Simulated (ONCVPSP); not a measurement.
# Germanium: generating and testing an ONCV potential

Task: generate the file, and judge it by its errors in other configurations, its logarithmic derivatives, its ghosts and its cutoff.

Method: ONCVPSP 4.0.1, PBE, scalar-relativistic.

## (1) The atom and the settings

The settings as typed:

- element: germanium (Ge, Z = 32)
- type: optimised norm-conserving Vanderbilt (ONCV)
- frozen core: [Ar] 3d10
- valence charge: 4
- reference configuration: 4s2 4p2
- partial waves: 4s: rc 1.80 bohr, ncon 3, nbas 7, qcut 3.7 1/bohr, 2 projectors, debl 2.4 Ha; 4p: rc 2.20 bohr, ncon 4, nbas 7, qcut 3.2 1/bohr, 2 projectors, debl 3 Ha; d scattering state at 0.32 Ha: rc 2.30 bohr, ncon 3, nbas 8, qcut 4.1 1/bohr, 3 projectors, debl 1.4 Ha
- local potential: polynomial inside 1.50 bohr (lpopt 5, dvloc0 2 Ha)
- core correction: Teter function, fcfact 2.5, rcfact 1.05

An earlier all-electron run gives the scale for the radii.

All-electron outer shells of the reference configuration (PBE, scalar-relativistic, ld1.x):

```json
{"shell": "3p", "level (eV)": "-115.62", "outermost node (bohr)": "0.23", "outermost maximum (bohr)": "0.54"}
{"shell": "3d", "level (eV)": "-29.31", "outermost node (bohr)": "–", "outermost maximum (bohr)": "0.50"}
{"shell": "4s", "level (eV)": "-11.73", "outermost node (bohr)": "0.77", "outermost maximum (bohr)": "1.75"}
{"shell": "4p", "level (eV)": "-3.90", "outermost node (bohr)": "0.82", "outermost maximum (bohr)": "2.22"}
```

## (2) The generation run

Ge.dat reads:

```
# ATOM AND REFERENCE CONFIGURATION
# atsym  z   nc   nv     iexc    psfile
  Ge 32.00    6    2        4      upf
#
#   n    l    f
    1    0    2.00
    2    0    2.00
    2    1    6.00
    3    0    2.00
    3    1    6.00
    3    2   10.00
    4    0    2.00
    4    1    2.00
#
# PSEUDOPOTENTIAL AND OPTIMIZATION
# lmax
    2
#
#   l,   rc,      ep,       ncon, nbas, qcut
    0    1.80    0.00    3    7    3.70
    1    2.20    0.00    4    7    3.20
    2    2.30    0.32    3    8    4.10
#
# LOCAL POTENTIAL
# lloc, lpopt,  rc(5),   dvloc0
    4    5    1.50    2.00
#
# VANDERBILT-KLEINMAN-BYLANDER PROJECTORs
# l, nproj, debl
    0    2    2.40
    1    2    3.00
    2    3    1.40
#
# MODEL CORE CHARGE
# icmod, fcfact, rcfact
    3    2.50    1.05
#
# LOG DERIVATIVE ANALYSIS
# epsh1, epsh2, depsh
   -2.00    5.00    0.02
#
# OUTPUT GRID
# rlmax, drl
    6.00    0.01
#
# TEST CONFIGURATIONS
# ncnf
    4
# nvcnf
#   n    l    f
    2
    4    0    2.00
    4    1    1.00
#
    2
    4    0    2.00
    4    1    0.00
#
    2
    4    0    1.00
    4    1    0.00
#
    2
    4    0    2.00
    4    1    1.50
#
```

Command:

```console
oncvpsp.x < Ge.dat > Ge.out
```

What the program wrote to Ge.out (without the consistency checks and plot data):

```text
ONCVPSP  (Optimized Norm-Conservinng Vanderbilt PSeudopotential)
scalar-relativistic version 4.0.1

#   n    l    f        energy (Ha)
    1    0    2.00    -4.0281571E+02
    2    0    2.00    -5.0412488E+01
    2    1    6.00    -4.4051811E+01
    3    0    2.00    -6.1919266E+00
    3    1    6.00    -4.2489733E+00
    3    2   10.00    -1.0771536E+00
    4    0    2.00    -4.3112376E-01
    4    1    2.00    -1.4315416E-01

Reference configufation results
  iterations    25
  all-electron total energy (Ha)   -2.09883316D+03

Begin loop to  construct optimized pseudo wave functions
and semi-local pseudopoentials for all angular momenta

   Wellstate for l =  0  n =  6
     eigenvalue =   1.9689
     asymptotic potential =   2.4689
     half-point radius =  3.8956

Calculating optimized projector #   1

 for l=   0

    Fraction of norm inside rc  0.393893
    Optimizing pswf for qcut=   3.71 a_B^-1,  ecut=   6.87 Ha
    Residual kinetic energy error=  1.38D-03 Ha

    Energy error per electron        Cutoff
         Ha          eV             Ha
         0.01000     0.27211        4.67
         0.00100     0.02721        7.68
         0.00010     0.00272       38.84
         0.00001     0.00027       72.94

Calculating optimized projector #   2

 for l=   0

    Fraction of norm inside rc  0.104389
    Optimizing pswf for qcut=   3.71 a_B^-1,  ecut=   6.87 Ha
    Residual kinetic energy error=  8.03D-03 Ha

    Energy error per electron        Cutoff
         Ha          eV             Ha
         0.01000     0.27211        6.73
         0.00100     0.02721       13.71
         0.00010     0.00272       35.46
         0.00001     0.00027       51.18

   Wellstate for l =  1  n =  6
     eigenvalue =   2.8568
     asymptotic potential =   3.3568
     half-point radius =  3.5697

Calculating optimized projector #   1

 for l=   1

    Fraction of norm inside rc  0.326457
    Optimizing pswf for qcut=   3.19 a_B^-1,  ecut=   5.10 Ha
    Residual kinetic energy error=  6.50D-04 Ha

    Energy error per electron        Cutoff
         Ha          eV             Ha
         0.01000     0.27211        1.79
         0.00100     0.02721        3.04
         0.00010     0.00272       22.44
         0.00001     0.00027       29.66

Calculating optimized projector #   2

 for l=   1

    Fraction of norm inside rc  0.175526
    Optimizing pswf for qcut=   3.19 a_B^-1,  ecut=   5.10 Ha
    Residual kinetic energy error=  3.24D-02 Ha

    Energy error per electron        Cutoff
         Ha          eV             Ha
         0.01000     0.27211        8.13
         0.00100     0.02721       20.53
         0.00010     0.00272       37.37
         0.00001     0.00027       42.64

   Wellstate for l =  2  n =  4
     eigenvalue =   0.3200
     asymptotic potential =   0.8200
     half-point radius =  4.4963

   Wellstate for l =  2  n =  5
     eigenvalue =   1.7200
     asymptotic potential =   2.2200
     half-point radius =  3.5978

   Wellstate for l =  2  n =  6
     eigenvalue =   3.1200
     asymptotic potential =   3.6200
     half-point radius =  3.8197

Calculating optimized projector #   1

 for l=   2

    Fraction of norm inside rc  0.197117
    Optimizing pswf for qcut=   4.10 a_B^-1,  ecut=   8.39 Ha
    Residual kinetic energy error=  6.80D-05 Ha

    Energy error per electron        Cutoff
         Ha          eV             Ha
         0.01000     0.27211        2.30
         0.00100     0.02721        4.96
         0.00010     0.00272        7.82
         0.00001     0.00027       45.62

Calculating optimized projector #   2

 for l=   2

    Fraction of norm inside rc  0.351270
    Optimizing pswf for qcut=   4.10 a_B^-1,  ecut=   8.39 Ha
    Residual kinetic energy error=  1.20D-02 Ha

    Energy error per electron        Cutoff
         Ha          eV             Ha
         0.01000     0.27211        8.95
         0.00100     0.02721       56.21
         0.00010     0.00272       91.11

Calculating optimized projector #   3

 for l=   2

    Fraction of norm inside rc  0.196198
    Optimizing pswf for qcut=   4.10 a_B^-1,  ecut=   8.39 Ha
    Residual kinetic energy error=  8.21D-02 Ha

    Energy error per electron        Cutoff
         Ha          eV             Ha
         0.01000     0.27211       17.41
         0.00100     0.02721       68.74
         0.00010     0.00272      103.65

Construct Vanderbilt / Kleinmman-Bylander projectors

B matrix Hermiticity error, ll=   0
   1   2   -1.4220E-04

  Orthonormal projector coefficients  5.4202E+00  1.0788E+00

B matrix Hermiticity error, ll=   1
   1   2   -1.2471E-04

  Orthonormal projector coefficients  3.0372E+00  7.5643E-01

B matrix Hermiticity error, ll=   2
   1   2    7.1307E-05
   1   3   -1.0628E-04
   2   3    1.0870E-04

  Orthonormal projector coefficients -4.2560E+01  1.3518E+00  3.5649E-01

Model core correction analysis
  based on d2Exc/dn_idn_j

d2excae - all-electron derivatives

   -3.187473D-02   -2.444178D-02
   -2.444037D-02   -2.623767D-02

d2excps - pseudofunction derivatives with no core correction

   -4.139785D-02   -2.798226D-02
   -2.798512D-02   -2.748621D-02

rms 2nd derivative error    5.416389E-03

rmatch, rhocmatch    1.5203    0.6850

Teter function model core charge with specified parameters

d2excps - pseudofunction derivatives with core correction

   -3.840648D-02   -2.693907D-02
   -2.694117D-02   -2.718194D-02

rms 2nd derivative error    3.743192E-03

Pseudoatom total energy   -3.792696

Diagnostic tests using Vanderbilt-Kleinman-Bylander pseudopotentials
  1 or more projectors used as specified by nproj input data

   l    rcore       rmatch      e in        delta e   norm test  slope test

   0   1.8083582   1.8632638  -0.4311238   0.0000508   1.0000647   1.0009065
   0   1.8083582   1.8632638   1.9688762  -0.0000104   1.0002903   1.0002903

   1   2.2030168   2.2699052  -0.1431542  -0.0000002   1.0000146   1.0000547
   1   2.2030168   2.2699052   2.8568458   0.0000445   1.0001691   1.0001691

   2   2.3110091   2.3811764   0.3200000  -0.0001054   0.9993012   0.9993012
   2   2.3110091   2.3811764   1.7200000   0.0002750   1.0005235   1.0005235
   2   2.3110091   2.3811764   3.1200000   0.0008238   0.9991829   0.9991829

 Testing for bound ghosts
   n   l    E NL Schr. Eq   E Basis Diag.   E Cutoff

   1   0       -0.431073       -0.427176     57.11

   2   1       -0.143154       -0.135588     45.49

       2                      -10.673011     82.50  WARNING - GHOST(-)

 Testing for highly-localized positive-energy ghosts
       l    <radius>/rc     E Basis Diag.   E Cutoff

       0        0.751027        5.462430     57.11  WARNING - GHOST(+)

       2        0.952557       19.340637     82.50  WARNING - GHOST(+)

       2        0.914127       32.125184     82.50  WARNING - GHOST(+)

       2        0.962685       46.990128     82.50  WARNING - GHOST(+)

Test configuration 0

   n   l     f        eae           eps        diff
   1   0  2.0000 -402.81570560
   2   0  2.0000  -50.41248757
   2   1  6.0000  -44.05181077
   3   0  2.0000   -6.19192659
   3   1  6.0000   -4.24897334
   3   2 10.0000   -1.07715362
   4   0  2.0000   -0.43112376   -0.43107300    5.08D-05
   4   1  2.0000   -0.14315416   -0.14315435   -1.83D-07

    Total energies and differences
      AE_ref= -2.09883316D+03  AE_tst= -2.09883316D+03  dif=  0.00D+00
      PS_ref= -3.79269556D+00  PS_tst= -3.79269556D+00  dif= -2.66D-15
      PSP excitation error=  2.66D-15

Test configuration 1

   n   l     f        eae           eps        diff
   1   0  2.0000 -403.15060002
   2   0  2.0000  -50.74465659
   2   1  6.0000  -44.38432619
   3   0  2.0000   -6.52362329
   3   1  6.0000   -4.58069972
   3   2 10.0000   -1.40818962
   4   0  2.0000   -0.72980429   -0.73037096   -5.67D-04
   4   1  1.0000   -0.41315242   -0.41331245   -1.60D-04

    Total energies and differences
      AE_ref= -2.09883316D+03  AE_tst= -2.09855959D+03  dif=  2.74D-01
      PS_ref= -3.79269556D+00  PS_tst= -3.51902812D+00  dif=  2.74D-01
      PSP excitation error= -9.73D-05

Test configuration 2

   n   l     f        eae           eps        diff
   1   0  2.0000 -403.55957955
   2   0  2.0000  -51.14734444
   2   1  6.0000  -44.78776752
   3   0  2.0000   -6.92516083
   3   1  6.0000   -4.98220147
   3   2 10.0000   -1.80786425
   4   0  2.0000   -1.07491036   -1.07585054   -9.40D-04

    Total energies and differences
      AE_ref= -2.09883316D+03  AE_tst= -2.09799220D+03  dif=  8.41D-01
      PS_ref= -3.79269556D+00  PS_tst= -2.95151727D+00  dif=  8.41D-01
      PSP excitation error= -2.25D-04

Test configuration 3

   n   l     f        eae           eps        diff
   1   0  2.0000 -404.08879965
   2   0  2.0000  -51.66384468
   2   1  6.0000  -45.30535013
   3   0  2.0000   -7.44173834
   3   1  6.0000   -5.49827965
   3   2 10.0000   -2.31871468
   4   0  1.0000   -1.48670540   -1.47966131    7.04D-03

    Total energies and differences
      AE_ref= -2.09883316D+03  AE_tst= -2.09671363D+03  dif=  2.12D+00
      PS_ref= -3.79269556D+00  PS_tst= -1.67417877D+00  dif=  2.12D+00
      PSP excitation error=  1.01D-03

Test configuration 4

   n   l     f        eae           eps        diff
   1   0  2.0000 -402.97252862
   2   0  2.0000  -50.56834206
   2   1  6.0000  -44.20779277
   3   0  2.0000   -6.34761581
   3   1  6.0000   -4.40468137
   3   2 10.0000   -1.23263510
   4   0  2.0000   -0.57328375   -0.57345852   -1.75D-04
   4   1  1.5000   -0.27134665   -0.27139735   -5.07D-05

    Total energies and differences
      AE_ref= -2.09883316D+03  AE_tst= -2.09873018D+03  dif=  1.03D-01
      PS_ref= -3.79269556D+00  PS_tst= -3.68970135D+00  dif=  1.03D-01
      PSP excitation error= -2.25D-05
```

Wall time 3.6 s (1 thread, shared host).

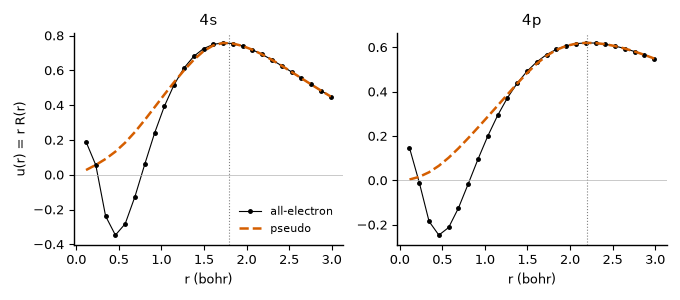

All-electron and pseudo partial waves (4s, 4p), with the matching radii dotted. The curves join 26 sampled radii, too few to resolve the innermost nodes.

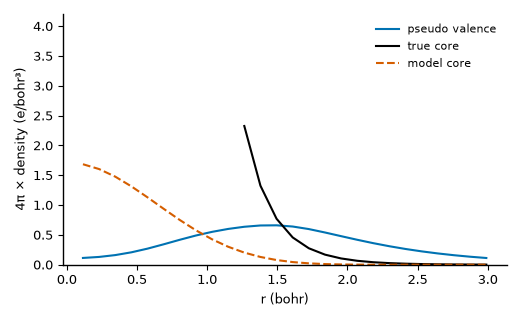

Valence density, true core and model core. The true core is left out near the nucleus, where the program caps it.

## (3) Transferability, from the output's test configurations

Excitation and ionisation energies from 4s2 4p2, with the error of the potential.

```csv
valence configuration,charge,ΔE all-electron (eV),error AE − PS (meV)
4s2 4p1,+1,7.444,-2.6
4s2 4p0,+2,22.884,-6.1
4s1 4p0,+3,57.675,+27
4s2 4p1.5,+0.5,2.802,-0.6
```

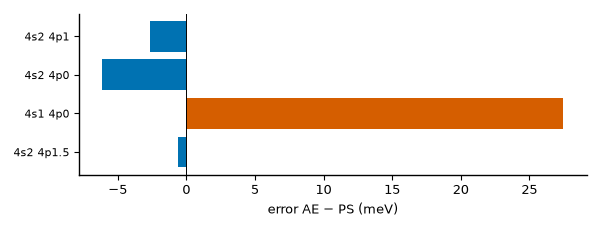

Error of the potential in each test configuration.

## (4) Scattering by logarithmic derivatives

Taken from the files of the generation run. The phase is arctan(r·R′/R) of the radial function R, unwrapped, with energies in Ha. A pole is an energy at which the radial function vanishes at the test radius. The pseudo phase is shifted by a multiple of π to meet the all-electron one at the reference energy. Levels narrower than the energy grid can be missing from the poles. The last column is the largest difference on the grid between −0.5 and +0.5 Ha.

| channel | radius (bohr) | reference (Ha) | poles AE | poles PS | window around the reference with phases within 0.05 rad (Ha) | largest difference near zero (rad) |
| --- | --- | --- | --- | --- | --- | --- |
| s | 1.83 | -0.43 | 1.65 | 1.65 | below 3.9 | 0.000 |
| p | 2.23 | -0.14 | 1.15 | 1.15 | the whole range | 0.000 |
| d | 2.34 | 0.32 | -1.06, 2.06 | 2.06 | -0.8 to 3.8 | 0.010 |

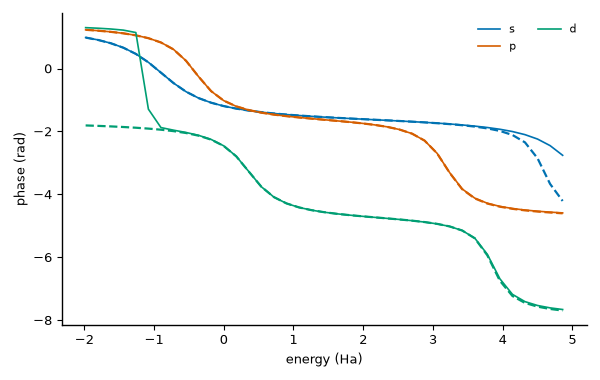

All-electron (solid) and pseudo (dashed) phases against energy.

## (5) Plane-wave cutoff and ghosts

From the same output: the cutoffs (Ha) at which the residual kinetic energy of the hardest occupied pseudo-wave falls to 1 and 0.1 mHa per electron are 7.7 Ha and 39 Ha.

The program's own ghost test: GHOST(-) flagged for d at -290.4 eV; GHOST(+) flagged for s at 148.6 eV, d at 526.3 eV, d at 874.2 eV, d at 1278.7 eV.

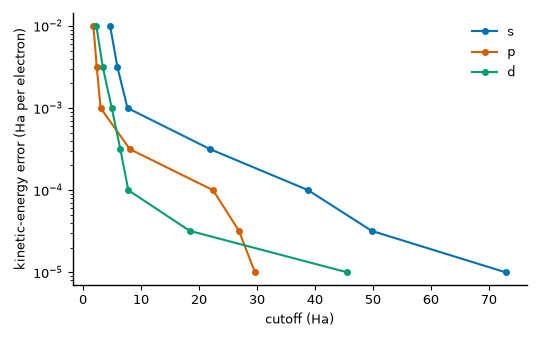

Convergence profile of the first projector's wave in each channel.

## (6) Summary of results

```
                                                quantity                                                value
  cutoffs for 1 and 0.1 mHa per electron, occupied waves                                     7.7 Ha and 39 Ha
                                            bound ghosts                                      d at -290.43 eV
                                          GHOST(+) flags  s at 149 eV, d at 526 eV, d at 874 eV, d at 1279 eV
                            largest test error (AE − PS)                                 +27 meV, for 4s1 4p0
largest phase difference near zero energy, channels read                                            0.010 rad
 rms error of d²Exc/dn², without and with the model core                                    5.42 and 3.74 mHa
```

A bound ghost (d) makes it unfit for use: electrons can fall into a state that the atom doesn't have. The worst unpolarised test, 4s1 4p0, is off by 27 meV on 57.7 eV; by total energies transferability rates as fair. That test lies far up in energy; among those under 40 eV, nearer to bonding, the largest error is 6.1 meV. The potential is soft on the atom at that tolerance: the looser tolerance needs 7.7 Ha. The tighter tolerance needs 39 Ha, and converged work needs a cutoff nearer that. At the looser tolerance the 4s wave is the slowest; 4p needs 3 Ha. Near zero energy the phases of the channels with partial waves agree within 0.010 rad. The program also flags highly localised states, GHOST(+) (s, d). These are tests on the free atom; a crystal test is still owed.
